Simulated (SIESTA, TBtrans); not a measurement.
# Transport through 1,3-diethynylbenzene between adatoms on two Au(111) faces, 3 x 3 cell, part 3 of 3

A study of how the conductance of 1,3-diethynylbenzene between adatoms on two Au(111) faces, 3 x 3 cell changes with the level of theory. The current runs along the third cell vector; the first and last atoms are layers of the leads.

SIESTA 5.4.2 and TBtrans 5.4.2; PBE, numerical atomic orbitals (DZP), PseudoDojo norm-conserving files converted to PSML; other levels are named step by step (the session's first sound run).

So far, conductance (G₀): step 4 (transmission at zero bias, case PBE, DZP) 0.0283. Also open channels of the lead: step 4 7.68.

## 6. T(E) at 0 V, case basis SZP

This step: PBE, numerical atomic orbitals (SZP), PseudoDojo norm-conserving files converted to PSML; Hamiltonian of the periodic cell between leads' self-energies (TBtrans 5.4.2).

TBT.fdf

```
TS.Voltage 0 eV
TBT.HS DEV.TSHS
%block TBT.k
  4 0 0 0.0
  0 4 0 0.0
  0 0 1 0.0
%endblock TBT.k
%block TBT.Contour.line
  from -1.02 eV to 1.02 eV
  delta 0.04 eV
  method mid-rule
%endblock TBT.Contour.line
TBT.T.Bulk true
TBT.DOS.Gf true
TBT.T.Eig 3
TBT.Elecs.Eta 0.0001 eV
%include DEV.fdf
```

On the command line:

```sh
OMP_NUM_THREADS=1 mpirun -n 4 tbtrans TBT.fdf > szp.tbt0.out
```

The log of the run:

```text
[set-up: chosen lines alone; mixer, timer, moment and ruler lines and repeats of a warning are left out throughout]
                           *  WELCOME TO TBtrans  *
reinit: Reading from file TBT.fdf
reinit: System Label: DEV
tbt: Number of transport k-points = 10
tbt: Electronic temperature (reference)             =  300.0000 K
tbt: No applied bias
tbt:           >> Electrodes <<
tbt: >> Left
tbt:   Chemical shift                               =    0.000000 eV
tbt:   Electronic temperature                       =  300.000000 K
[...]
tbt:   Electronic temperature                       =  300.000000 K
tbt:   Electrode self-energy imaginary Eta          =  0.1000E-03 eV
ts:              >> TBtrans contour <<
 Left principal cell is perfect!
 Right principal cell is perfect!
Region (34): [A]-device
  [ 28 -- 61 ]
  [ 1 -- 27 ]
  [ 28 -- 31 ]
  [ 62 -- 88 ]
  [ 44 -- 61 ]
Region (4): [TRI] device region
tbt: [memory] sum of electrode and sparse: 28.265 MB
tbt: Estimated file size of DEV.TBT.nc: 2.101 MB
[...]
Currents (ensure entire Fermi function window):
Left -> Right, V [V] / I [A]:  0.00000     V /  0.00000     A
Left -> Right, V [V] / P [W]:  0.00000     V /  0.00000     W
```

Run time: 10 min. Hardware: 4 MPI ranks of Arm Neoverse V1, shared host; peak memory 0.4 GiB.

Numbers from this step:

* transmission at the Fermi level: 0.001305
* conductance: 0.001425 G₀
* thermopower: 64.03 μV/K

One spin. The transmission by energy, zero at the Fermi level:

| energy (eV) | transmission |
| --- | --- |
| -1.000 | 0.442 |
| -0.920 | 0.0509 |
| -0.800 | 0.0401 |
| -0.720 | 0.277 |
| -0.680 | 0.909 |
| -0.600 | 0.349 |
| -0.520 | 0.276 |
| -0.440 | 0.859 |
| -0.400 | 0.650 |
| -0.320 | 0.0666 |
| -0.200 | 0.00884 |
| -0.120 | 0.00366 |
| 0.000 | 0.00130 |
| 0.120 | 5.5e-4 |
| 0.200 | 3.5e-4 |
| 0.320 | 2.1e-4 |
| 0.400 | 2.1e-4 |
| 0.480 | 1.4e-4 |
| 0.600 | 5.4e-5 |
| 0.720 | 3.8e-5 |
| 0.800 | 3.2e-5 |
| 0.880 | 2.8e-5 |
| 1.000 | 2.6e-5 |

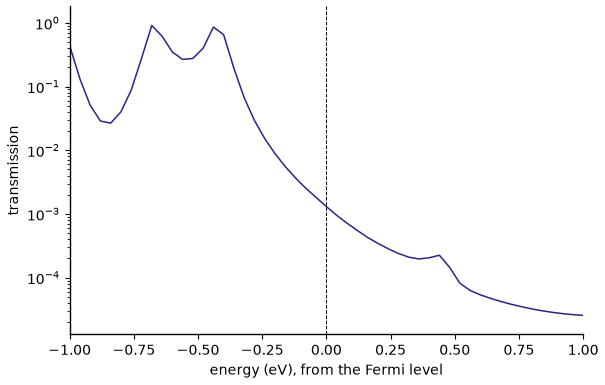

Transmission against energy.

The conductance is 0.00143 G0, 0.050 times that of the case PBE, DZP. The largest eigenchannels at the Fermi level pass 0.0012 and 1.1e-4 (means over the transverse mesh). The thermopower is positive, since T(E) falls through the Fermi level.

## 7. Levels compared

This step: transmission of one junction over levels of basis, functional and code, with cost (SIESTA post-processed).

The levels are set side by side. They share one geometry, unless a row names other leads, so they differ by the settings that each row names.

Times from shared hosts. Ladder, by row:

| level | program | T at E_F, sum over listed spins | conductance (G0) | r.m.s. of T(E) from the first row | core-minutes, all zero-bias steps |
| --- | --- | --- | --- | --- | --- |
| PBE, DZP | TBtrans | 0.01841 | 0.02832 | 0 | 345.8 |
| basis SZP | TBtrans | 0.001305 | 0.001425 | 0.3529 | 119.5 |

1e-10 stands for smaller values and for energies where a level's lead has no channel. The transmission by energy, zero at the Fermi level:

| energy (eV) | PBE, DZP | basis SZP |
| --- | --- | --- |
| -1.000 | 0.310 | 0.442 |
| -0.920 | 0.925 | 0.0509 |
| -0.840 | 0.807 | 0.0267 |
| -0.800 | 0.965 | 0.0401 |
| -0.680 | 0.0706 | 0.909 |
| -0.520 | 0.158 | 0.276 |
| -0.440 | 0.838 | 0.859 |
| -0.400 | 0.477 | 0.650 |
| -0.240 | 0.541 | 0.0152 |
| -0.200 | 0.943 | 0.00884 |
| -0.080 | 0.0754 | 0.00253 |
| 0.000 | 0.0184 | 0.00130 |
| 0.080 | 0.00673 | 7.2e-4 |
| 0.240 | 0.00160 | 2.9e-4 |
| 0.400 | 7.8e-4 | 2.1e-4 |
| 0.520 | 3.0e-4 | 8.2e-5 |
| 0.680 | 1.5e-4 | 4.2e-5 |
| 0.840 | 9.2e-5 | 3.0e-5 |
| 1.000 | 6.4e-5 | 2.6e-5 |

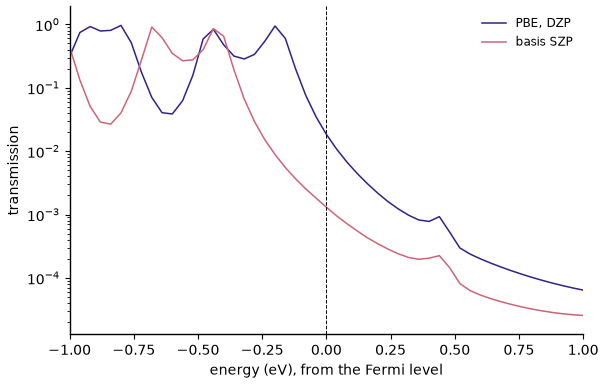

Transmission against energy.

## 8. Outcome

| Item | Value |
| --- | --- |
| conductance, PBE, DZP | 0.0283 G₀ |
| conductance, basis SZP | 0.00143 G₀ |

The conductance is 0.0283 G0 by PBE, DZP and spans 0.00143 (basis SZP) to 0.0283 G0 (PBE, DZP) over the 2 levels of the ladder counted here; side tests aren't counted. So the choice decides the result. Among rungs that give a conductance the cost spans 119 to 346 core-minutes on shared hosts, where costs within about 30 % count as alike and the number of cycles enters too; no other level comes within 10 % of the conductance by PBE, DZP. The geometry stands as built, unrelaxed; at zero bias the first case bears forces up to 7.4 eV/Å on atoms away from the electrode layers. Semilocal functionals misplace molecular levels, as a rule towards the Fermi level. The lower face lies in the electrode layer itself, so the junction's own Hamiltonian is kept there and the leads enter by their self-energies alone. The transverse mesh and the energy step were not refined, so the conductance is not shown to be converged. Spin-orbit coupling is left out. Of the session's 7 records, 1 is not shown: repeated electrode runs and relaxations, cycles of the same form as earlier ones, some side tests of settings, or summaries that rest on unsound runs.

[Logs are printed without paths, hosts, clocks, repeated set-up lines and the standing remarks that a program may print on its own settings, such as how far it seeks lower states.]

[Hosts, paths, dates, database ids (printed as entryN), source tags and the programs' standing remarks are cut or masked in the printed files.]

[The hand estimate by Mott's formula is printed only where it lies within 25 % of the full integral.]
